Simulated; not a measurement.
Single-point calculation of CH₈B₂InN

System: CH₈B₂InN, SMILES CB[BH][InH][NH2].
Method: RKS B3LYP-D3/x2c-TZVPPall.

The geometry comes from this level: PBE0-D4/def2-TZVP.

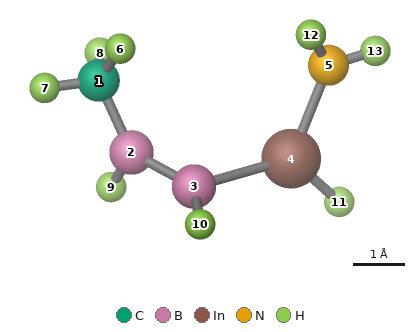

**Figure 1.** The input geometry (ball-and-stick view, seen on its broad side; atoms are numbered from 1 in the order of the input). Sticks mark near contacts.

## The input
```yaml
crystal:
  periodic: [false, false, false]
  atoms:
    - {symbol: C, position_ang: [-0.393811, 0.042159, 2.160762]}
    - {symbol: B, position_ang: [0.399256, -0.925581, 1.214798]}
    - {symbol: B, position_ang: [1.404120, -0.607652, 0.010293]}
    - {symbol: In, position_ang: [0.201136, -0.383433, -1.900099]}
    - {symbol: N, position_ang: [-0.722518, 1.391664, -2.168108]}
    - {symbol: H, position_ang: [-0.214877, 1.106799, 2.006949]}
    - {symbol: H, position_ang: [-0.117378, -0.204520, 3.193984]}
    - {symbol: H, position_ang: [-1.470998, -0.146036, 2.101258]}
    - {symbol: H, position_ang: [0.149628, -2.109362, 1.310259]}
    - {symbol: H, position_ang: [2.589984, -0.538343, -0.112361]}
    - {symbol: H, position_ang: [-0.133005, -1.486401, -3.180056]}
    - {symbol: H, position_ang: [-0.557732, 2.199558, -1.590484]}
    - {symbol: H, position_ang: [-1.133815, 1.661139, -3.047193]}
basis:
  gaussian: {orbitals: x2c-TZVPPall}
hamiltonian: {xc: {name: B3LYP-D3}}
accuracy: high
output: {forces: true}
```

Command:
```bash
dft run in.yaml --threads 4 --pin off --events-out ev --progress --plain --max-ram 10444MiB
```

## Output
```
Error: YAML parse error: error: line 19 column 19: hamiltonian.xc: no functional is named "B3LYP-D3"; the names, which are not case-sensitive, are SVWN5, SPW92, PBE, PBE0, PBEsol, revPBE, revPBE0, RPBE, rPW86-PBE, HSE06, wPBEh, LC-wPBE, HISS, HF, BLYP, B3LYP, B3LYP5, BHLYP, CAM-B3LYP, r2SCAN, r2SCANh, r2SCAN0, r2SCAN50, B97, wB97, wB97X, wB97X-V, B97M-V, wB97M-V, B2PLYP, B2GP-PLYP, PBE0-DH, PBE-QIDH
  --> <input>:19:19
   |
17 | basis:
18 |   gaussian: {orbitals: x2c-TZVPPall}
19 | hamiltonian: {xc: {name: B3LYP-D3}}
   |                   ^ hamiltonian.xc: no functional is named "B3LYP-D3"; the names, which are not case-sensitive, are SVWN5, SPW92, PBE, PBE0, PBEsol, revPBE, revPBE0, RPBE, rPW86-PBE, HSE06, wPBEh, LC-wPBE, HISS, HF, BLYP, B3LYP, B3LYP5, BHLYP, CAM-B3LYP, r2SCAN, r2SCANh, r2SCAN0, r2SCAN50, B97, wB97, wB97X, wB97X-V, B97M-V, wB97M-V, B2PLYP, B2GP-PLYP, PBE0-DH, PBE-QIDH
20 | accuracy: high
21 | output: {forces: true}
   |
```

## What the run reported

| quantity | value |
| --- | --- |
| outcome | refused by the program |
| hardware | 4 threads of AMD EPYC, 15 GiB of memory available, shared host |

## Diagnosis

A setting was made wrong on purpose: method. The program refused the input: “YAML parse error: error: line 19 column 19: hamiltonian.xc: no functional is named "B3LYP-D3" …”

Run time: the run behind this (13 atoms in its input) lasted 0.05 s of wall time on 4 threads of AMD EPYC 9R45. The machine was shared with other jobs. The program was a development build.
